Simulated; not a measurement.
**GeH4O: molecular dynamics**

Purpose: to follow the molecule's vibrations and see whether its bonds hold. The start is relaxed first. Runs: 250 steps of 0.5 fs at constant energy, with velocities drawn for 400 K; 250 steps of 0.25 fs under a Langevin thermostat at 700 K. SMILES of the start: [OH][GeH3].

Program: an electronic-structure code. Level of theory: RKS BLYP-D4/def2-mTZVP. These are calculated values, not measurements.

## (1) Starting point

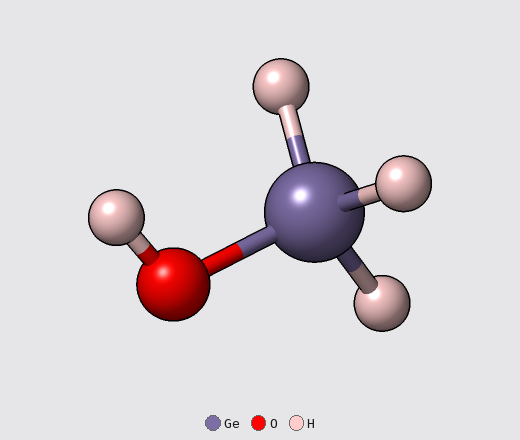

The starting structure, seen from a chosen angle (germanium purple, oxygen red, hydrogen pink).

Coordinates:

```xyz
6

Ge    0.0000    0.0000    0.0000
O     0.0000    0.0000    1.7700
H    -0.9095   -0.2814    2.1071
H     1.4616    0.0000   -0.5162
H    -0.7300    1.2648   -0.5162
H    -0.7300   -1.2648   -0.5162
```

## (2) Relaxing the start

File input.yaml:

```yaml
crystal:
  periodic: [false, false, false]
  atoms:
    - { symbol: Ge, position_ang: [0.0, 0.0, 0.0] }
    - { symbol: O, position_ang: [0.0, 0.0, 1.77] }
    - { symbol: H, position_ang: [-0.9095, -0.2814, 2.1071] }
    - { symbol: H, position_ang: [1.4616, 0.0, -0.5162] }
    - { symbol: H, position_ang: [-0.73, 1.2648, -0.5162] }
    - { symbol: H, position_ang: [-0.73, -1.2648, -0.5162] }
basis:
  gaussian: { orbitals: def2-mTZVP }
hamiltonian:
  xc: blyp
  dispersion: d4
relax:
  f_tol: 0.02
  max_steps: 40
```

The run is started by

```
dft run input.yaml --threads 1 --pin off --max-ram 2048MiB --backend cpu --events-out ev --progress --plain --runs-dir out
```

Standard output, cut to the lines that bear on the results:

```text
Warning: RAYON_NUM_THREADS=1 ignored (pool sized by the plan → 1); use --threads N
[...]
Functional definition: BLYP
[...]
671 factors; their error is unknown
[...]
mean field -58632.23036602 eV, -2154.6947235980 hartree, gradient 3.4e-5 eV, S^2 0.000000; 0 other end points of the search recorded, 0 dependent functions left out
[...]
reference -58632.23064493 eV, -2154.6947338478 hartree; 22, 22 occupied and 50, 50 virtual orbitals, 671 factors
relax step   1: F+E_penalty+E_count = -58632.38110076 eV  Δ(F+E_penalty+E_count) = +0.000e0 eV  max|allowed force component| = 1.672e0 eV/Å  Δτ_max = 0.0000 Å  (25 SCF iters, accepted)
[...]
relax step   6: F+E_penalty+E_count = -58632.46240159 eV  Δ(F+E_penalty+E_count) = -5.048e-4 eV  max|allowed force component| = 4.051e-2 eV/Å  Δτ_max = 0.0350 Å  (27 SCF iters, accepted)
[...]
relax step   7: F+E_penalty+E_count = -58632.46259356 eV  Δ(F+E_penalty+E_count) = -1.920e-4 eV  max|allowed force component| = 5.417e-3 eV/Å  Δτ_max = 0.0087 Å  (27 SCF iters, accepted)
671 factors; their error is unknown
[...]
mean field -58632.31328804 eV, -2154.6977709262 hartree, gradient 2.0e-5 eV, S^2 0.000000; 1 other end points of the search recorded, 0 dependent functions left out
[...]
reference -58632.31357049 eV, -2154.6977813058 hartree; 22, 22 occupied and 50, 50 virtual orbitals, 671 factors
Total energy: -58632.46287600 eV, -2154.7032681824 hartree
Atom 0 at    -0.024940    -0.024839    -0.043125 Å, force     0.004373     0.000401    -0.005417 eV/Å
Atom 1 at     0.023668    -0.102701     1.777293 Å, force     0.001525    -0.000390    -0.001920 eV/Å
Atom 2 at    -0.871622    -0.142476     2.165524 Å, force    -0.003265     0.000464     0.002892 eV/Å
Atom 3 at     1.466907     0.019435    -0.438001 Å, force    -0.000675     0.000029     0.001185 eV/Å
Atom 4 at    -0.773911     1.254726    -0.511913 Å, force    -0.001078     0.000441     0.001926 eV/Å
Atom 5 at    -0.728002    -1.285545    -0.621278 Å, force    -0.000880    -0.000946     0.001333 eV/Å
Dipole moment:    -0.257891     0.000590    -0.167737 e Å
```

It took 7.5 s on 1 thread of Intel Xeon Platinum 8488C (Sapphire Rapids), shared host; peak memory 0.13 GiB.

Relaxation path:

```
step  energy from step 1 (eV)  largest force component (eV/Å)
   1                   0.0000                          1.6718
   2                  -0.0665                          0.7030
   3                  -0.0792                          0.0627
   4                  -0.0802                          0.0169
   5                  -0.0808                          0.1332
   6                  -0.0813                          0.0405
   7                  -0.0815                          0.0054
```

Step 1 is the start.

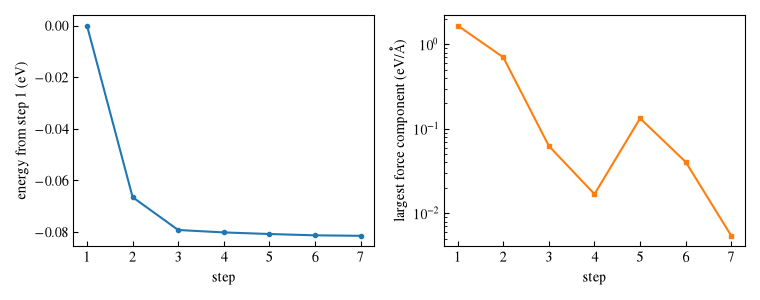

How energy and force went from step to step.

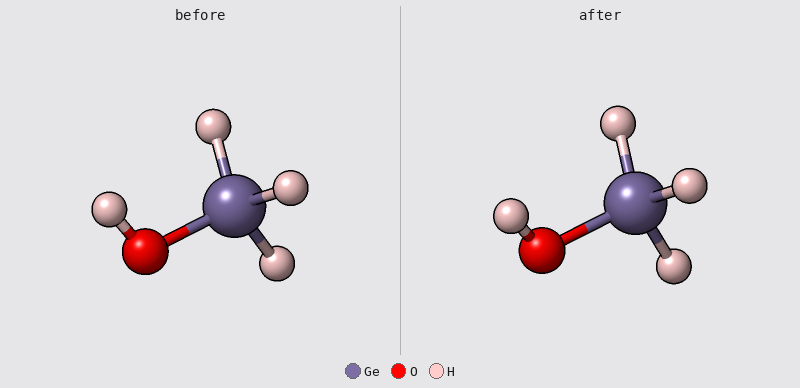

Before and after, at one scale.

After: Bond lengths: Ge1–O2 1.823 Å, O2–H3 0.977 Å, Ge1–H4 1.544 Å, Ge1–H5 1.555 Å, Ge1–H6 1.555 Å. Angles: Ge1–O2–H3 112.0°, O2–Ge1–H4 103.4°, O2–Ge1–H5 110.4°, O2–Ge1–H6 110.4°, H4–Ge1–H5 111.4°, H4–Ge1–H6 111.4°, H5–Ge1–H6 109.7°.

## (3) Run 1

250 steps of 0.5 fs at constant energy, with velocities drawn for 400 K, from the relaxed start.

File input.yaml:

```yaml
crystal:
  periodic: [false, false, false]
  atoms:
    - { symbol: Ge, position_ang: [-0.02494, -0.024839, -0.043125] }
    - { symbol: O, position_ang: [0.023668, -0.102701, 1.777293] }
    - { symbol: H, position_ang: [-0.871622, -0.142476, 2.165524] }
    - { symbol: H, position_ang: [1.466907, 0.019435, -0.438001] }
    - { symbol: H, position_ang: [-0.773911, 1.254726, -0.511913] }
    - { symbol: H, position_ang: [-0.728002, -1.285545, -0.621278] }
basis:
  gaussian: { orbitals: def2-mTZVP }
hamiltonian:
  xc: blyp
  dispersion: d4
md:
  timestep: 0.5
  n_steps: 250
  ensemble: nve
  temperature: 400.0
  initial_velocities: maxwell_boltzmann
  seed: 421372
```

The run is started by

```
dft run input.yaml --threads 1 --pin off --max-ram 2048MiB --backend cpu --events-out ev --progress --plain --runs-dir out
```

Standard output, cut to the lines that bear on the results:

```text
Warning: RAYON_NUM_THREADS=1 ignored (pool sized by the plan → 1); use --threads N
[...]
Functional definition: BLYP
[...]
671 factors; their error is unknown
[...]
mean field -58632.31328073 eV, -2154.6977706575 hartree, gradient 2.7e-5 eV, S^2 0.000000; 0 other end points of the search recorded, 0 dependent functions left out
[...]
reference -58632.31356593 eV, -2154.6977811385 hartree; 22, 22 occupied and 50, 50 virtual orbitals, 671 factors
md step     0: t =     0.00 fs  T =   400.0 K  F+E_penalty+E_count = -58632.46258626 eV  E_kin = 0.206816 eV  conserved = -58632.25577026 eV  (25 SCF iters)
[...]
md step    18: t =     9.00 fs  T =   105.8 K  F+E_penalty+E_count = -58632.31007794 eV  E_kin = 0.054703 eV  conserved = -58632.25537458 eV  (27 SCF iters, 3 dispersion substeps)
[...]
md step    36: t =    18.00 fs  T =   296.6 K  F+E_penalty+E_count = -58632.40887058 eV  E_kin = 0.153358 eV  conserved = -58632.25551222 eV  (28 SCF iters, 3 dispersion substeps)
[...]
md step    54: t =    27.00 fs  T =   105.1 K  F+E_penalty+E_count = -58632.30951318 eV  E_kin = 0.054345 eV  conserved = -58632.25516826 eV  (28 SCF iters, 3 dispersion substeps)
[...]
md step    70: t =    35.00 fs  T =   219.1 K  F+E_penalty+E_count = -58632.36836555 eV  E_kin = 0.113264 eV  conserved = -58632.25510187 eV  (28 SCF iters, 3 dispersion substeps)
md step    71: t =    35.50 fs  T =   227.1 K  F+E_penalty+E_count = -58632.37262133 eV  E_kin = 0.117422 eV  conserved = -58632.25519905 eV  (26 SCF iters, 3 dispersion substeps)
```

## (4) The log goes on: dynamics from the start

The log, continued, cut to the lines that bear on the results:

```text
md step    72: t =    36.00 fs  T =   237.9 K  F+E_penalty+E_count = -58632.37833024 eV  E_kin = 0.123014 eV  conserved = -58632.25531587 eV  (27 SCF iters, 3 dispersion substeps)
[...]
md step    94: t =    47.00 fs  T =   136.5 K  F+E_penalty+E_count = -58632.32574848 eV  E_kin = 0.070593 eV  conserved = -58632.25515579 eV  (28 SCF iters, 3 dispersion substeps)
[...]
md step   116: t =    58.00 fs  T =   239.9 K  F+E_penalty+E_count = -58632.37936291 eV  E_kin = 0.124028 eV  conserved = -58632.25533506 eV  (27 SCF iters, 3 dispersion substeps)
[...]
md step   138: t =    69.00 fs  T =   164.5 K  F+E_penalty+E_count = -58632.34028242 eV  E_kin = 0.085077 eV  conserved = -58632.25520530 eV  (28 SCF iters, 3 dispersion substeps)
[...]
md step   160: t =    80.00 fs  T =   250.9 K  F+E_penalty+E_count = -58632.38513279 eV  E_kin = 0.129749 eV  conserved = -58632.25538403 eV  (28 SCF iters, 3 dispersion substeps)
md step   161: t =    80.50 fs  T =   254.7 K  F+E_penalty+E_count = -58632.38716787 eV  E_kin = 0.131694 eV  conserved = -58632.25547385 eV  (27 SCF iters, 3 dispersion substeps)
```

## (5) The log goes on: dynamics from the start

Output, continued, cut to the lines that bear on the results:

```text
md step   162: t =    81.00 fs  T =   252.4 K  F+E_penalty+E_count = -58632.38602989 eV  E_kin = 0.130506 eV  conserved = -58632.25552437 eV  (28 SCF iters, 3 dispersion substeps)
[...]
md step   181: t =    90.50 fs  T =   174.9 K  F+E_penalty+E_count = -58632.34578138 eV  E_kin = 0.090430 eV  conserved = -58632.25535152 eV  (28 SCF iters, 3 dispersion substeps)
[...]
md step   200: t =   100.00 fs  T =   214.8 K  F+E_penalty+E_count = -58632.36633245 eV  E_kin = 0.111074 eV  conserved = -58632.25525872 eV  (28 SCF iters, 3 dispersion substeps)
[...]
md step   219: t =   109.50 fs  T =   161.7 K  F+E_penalty+E_count = -58632.33888465 eV  E_kin = 0.083598 eV  conserved = -58632.25528650 eV  (28 SCF iters, 3 dispersion substeps)
[...]
md step   249: t =   124.50 fs  T =   174.6 K  F+E_penalty+E_count = -58632.34535224 eV  E_kin = 0.090300 eV  conserved = -58632.25505234 eV  (28 SCF iters, 3 dispersion substeps)
[...]
md step   250: t =   125.00 fs  T =   171.9 K  F+E_penalty+E_count = -58632.34396974 eV  E_kin = 0.088863 eV  conserved = -58632.25510645 eV  (27 SCF iters, 3 dispersion substeps)
Total energy: -58632.34425743 eV, -2154.6989090303 hartree
Atom 0 at    -0.024975    -0.024581    -0.047305 Å, force     0.805660    -0.166982    -0.111604 eV/Å
Atom 1 at     0.021359    -0.128363     1.810787 Å, force    -1.071773     0.479555    -0.565309 eV/Å
Atom 2 at    -0.897198     0.160138     2.094250 Å, force     1.008947    -0.337149    -0.014863 eV/Å
Atom 3 at     1.464576     0.150375    -0.611597 Å, force    -0.608610    -0.284379     0.484582 eV/Å
Atom 4 at    -0.746224     1.269125    -0.516033 Å, force    -0.259017    -0.062987     0.109135 eV/Å
Atom 5 at    -0.688624    -1.344747    -0.602752 Å, force     0.124793     0.371941     0.098059 eV/Å
Dipole moment:    -0.273989     0.086329    -0.190888 e Å
```

Run time: 3.9 min. Hardware: 1 thread of Intel Xeon Platinum 8488C (Sapphire Rapids), shared host; peak memory 0.13 GiB.

## (6) What the atoms did

One step in 10; energies are changes from step 0:

```
time (fs)  T (K)  potential energy change (meV/atom)  total energy change (meV/atom)
      0.0    400                                 0.0                            0.00
      5.0    195                                17.8                            0.09
     10.0     66                                28.9                            0.11
     15.0    228                                14.9                            0.08
     20.0    250                                13.1                            0.13
     25.0    155                                21.2                            0.11
     30.0    171                                19.8                            0.10
     35.0    219                                15.7                            0.11
     40.0    239                                13.9                            0.04
     45.0     95                                26.4                            0.08
     50.0    186                                18.5                            0.07
     55.0    332                                 5.9                            0.02
     60.0    150                                21.7                            0.13
     65.0    163                                20.5                            0.08
     70.0    192                                18.0                            0.09
     75.0    170                                19.9                            0.14
     80.0    251                                12.9                            0.06
     85.0    224                                15.3                            0.07
     90.0    187                                18.4                            0.07
     95.0    194                                17.8                            0.05
    100.0    215                                16.0                            0.09
    105.0    263                                11.9                            0.06
    110.0    158                                21.0                            0.10
    115.0    141                                22.5                            0.14
    120.0    271                                11.2                            0.09
    125.0    172                                19.8                            0.11
```

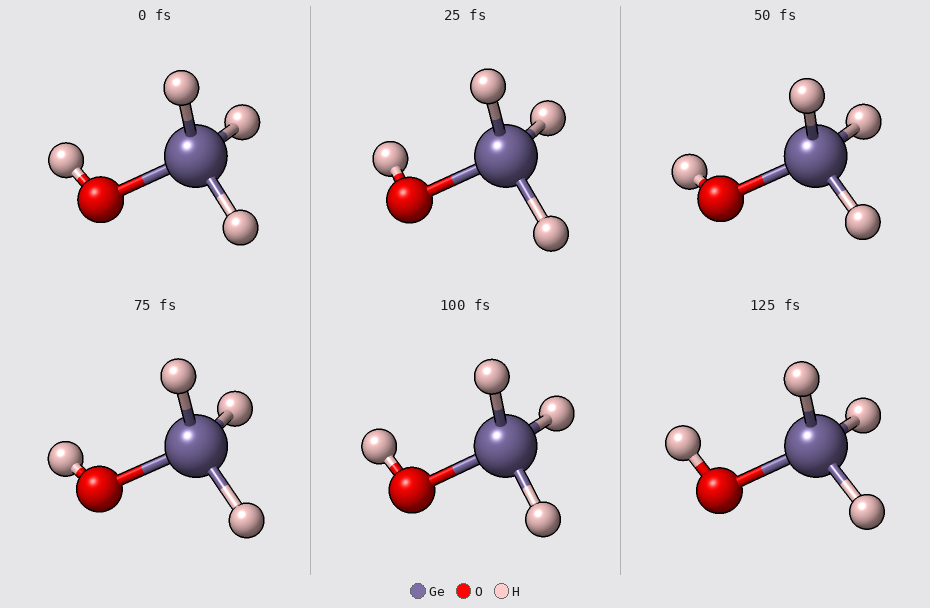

Six frames of the run, seen from a chosen angle. Sticks join atoms within a bonding distance in each frame.

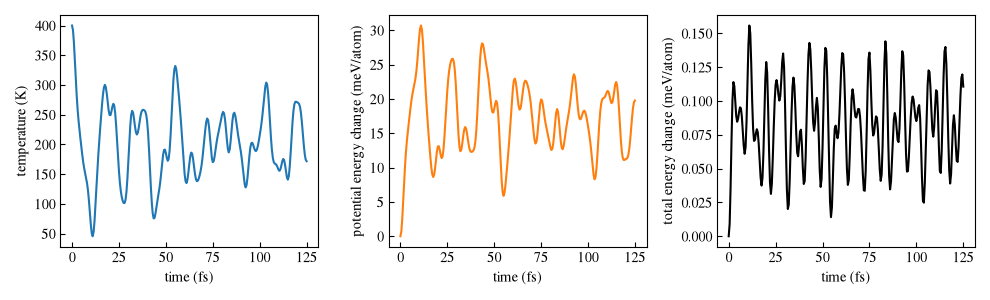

Time series of the run, each on its own scale.

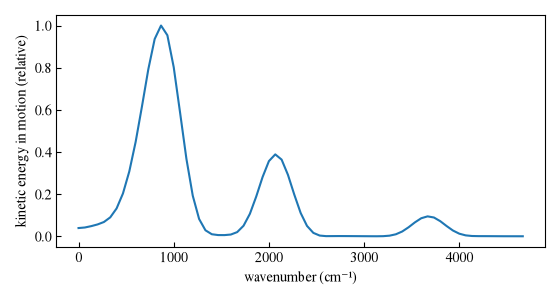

Power spectrum of the mass-weighted velocities; a run of 125 fs resolves no finer than about 530 cm⁻¹.

Maxima of the velocity power spectrum (cm⁻¹, relative height; resolution about 530 cm⁻¹): 870 (100), 2070 (39), 3670 (9).

(Part 1 of 2 ends here.)
